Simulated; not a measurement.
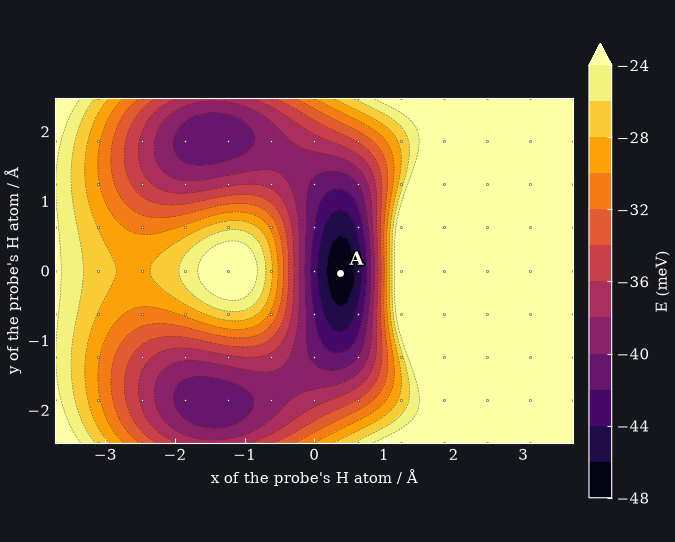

C₂H₂F₂Si (SMILES F[Si]1(F)C=C1) with the probe H2O. The probe is moved over a plane parallel to the molecule's main plane, 3.14 Å above it. The first coordinate is: x of the probe's H atom; the second: y of the probe's H atom. Nothing is relaxed (molecule and probe rigid, the probe upright with H nearest the plane). The grid has 13 × 9 points. Points are written as (first, second). Energies: meV, counted from molecule and probe far apart, each relaxed in its own basis (no counterpoise correction). Level of theory: RKS PBE-D4/def2-SVPD.

The picture shows filled contours, dots at the grid points, one colour for all values above the top of the scale, the point A. Between grid points the surface is interpolated.

> Find the lowest pass out of the well at A.

The easiest path leads from the well at about (0.37 Å, −0.03 Å) to the well at about (−1.52 Å, −1.92 Å), about 6 meV higher. Its highest point lies about 8.9 meV above the bottom of the first well on the interpolated surface, at about (−0.42 Å, −1.62 Å). Seen from the upper well the barrier is about 2.9 meV. This is the barrier on the constrained surface; relaxing the other coordinates would change it.

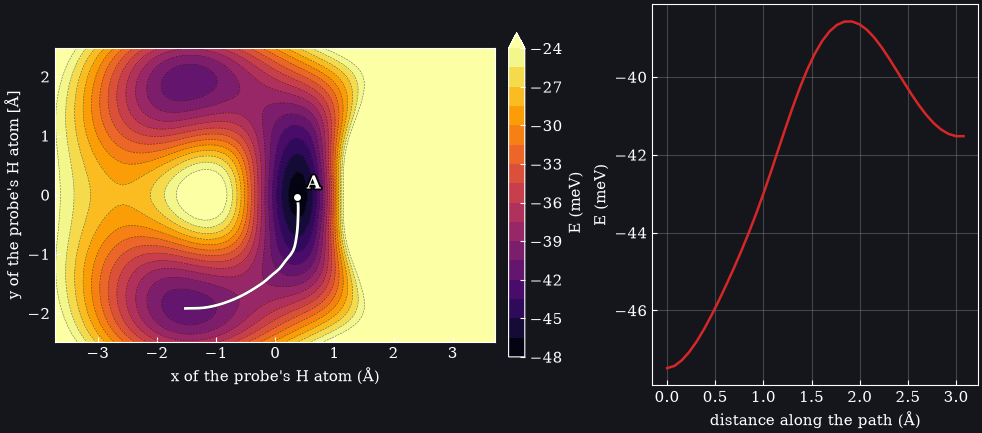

In the figure: filled contours, a line along the lowest path, one colour for all values above the top of the scale, the energy along the path at the right. Between grid points the surface is interpolated.

The run behind this (10 atoms in its input) needed 14 min of wall time on one thread of Arm Neoverse V1. Launch command: `dft run input.yaml --threads 1 --pin off --max-ram 2560MiB --backend cpu --events-out ev --progress --plain --runs-dir out`. The host was shared, and the program was a development build.
